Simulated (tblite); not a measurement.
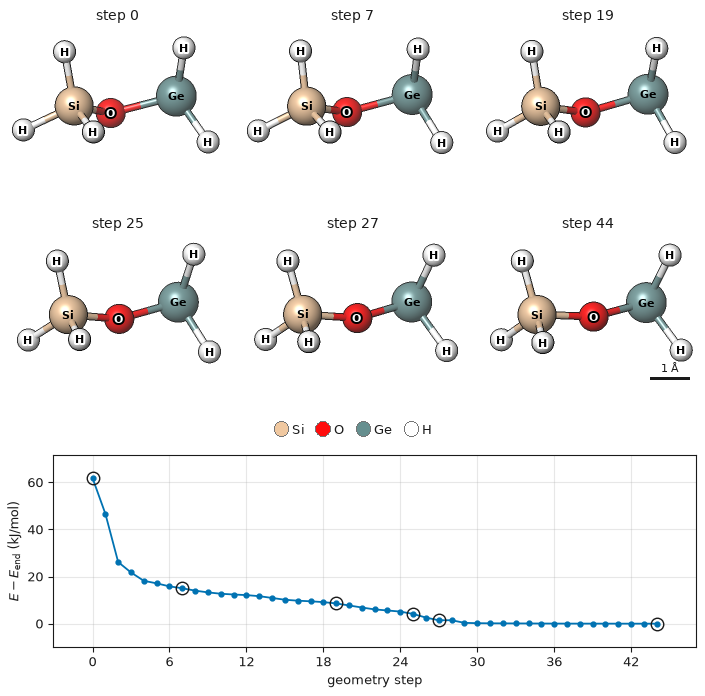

Frames of a relaxation of GeSiH$_{5}$O (multiplicity 2), marked on the history of the run. A ball-and-stick model, seen at a tilt.

These are results of GFN2-xTB geometry optimisation, gas phase (tblite), not measurements. 

### What happens along the run?

The atom that moves furthest after the best rigid fit is the O atom (0.98 Å). By element the largest moves are O 0.98 Å, H 0.60 Å, Ge 0.32 Å, Si 0.28 Å. Some distances before and after: Ge–H 1.525 → 1.600 Å, Ge–H 1.542 → 1.605 Å, O–Si 1.682 → 1.620 Å, H–Si 1.486 → 1.465 Å. Bond angles that change, for instance: Si–O–Ge 115.6° → 161.1°, O–Ge–H 111.2° → 96.8°, O–Ge–H 112.6° → 99.0°. Among other motions, groups turn about O–Si by about 115°, Ge–O by about 110°. The energy falls by 61.8 kJ/mol in 44 geometry steps. From step 0 to 7: the Ge atom moves most (0.23 Å), energy −46.8 kJ/mol. From step 7 to 19: O and H atoms move most (0.22 Å), energy −6.44 kJ/mol. From step 19 to 25: an H atom moves most (0.26 Å), energy −4.46 kJ/mol. From step 25 to 27: the O atom moves most (0.22 Å), energy −2.69 kJ/mol. From step 27 to 44: the O atom moves most (0.12 Å), energy −1.43 kJ/mol.

| step | E − E(0), kJ/mol |
| --- | --- |
| 0 | 0.00 |
| 1 | -15.12 |
| 2 | -35.66 |
| 3 | -40.08 |
| 4 | -43.62 |
| 5 | -44.70 |
| 6 | -45.98 |
| 7 | -46.79 |
| 8 | -47.79 |
| 9 | -48.55 |
| 10 | -49.11 |
| 12 | -49.69 |
| 14 | -50.89 |
| 15 | -51.66 |
| 17 | -52.32 |
| 19 | -53.23 |
| 21 | -54.95 |
| 23 | -56.22 |
| 24 | -56.69 |
| 26 | -59.23 |
| 28 | -60.35 |
| 30 | -61.61 |
| 31 | -61.67 |
| 33 | -61.71 |
| 35 | -61.76 |
| 37 | -61.79 |
| 39 | -61.80 |
| 40 | -61.81 |
| 42 | -61.81 |
| 44 | -61.82 |

Run time: the GFN2-xTB geometry optimisation behind this (8 atoms in its input) needed 0.13 s (wall time) on one thread of Arm Neoverse V2, with a peak memory of 0.17 GiB. The host was shared with other jobs.
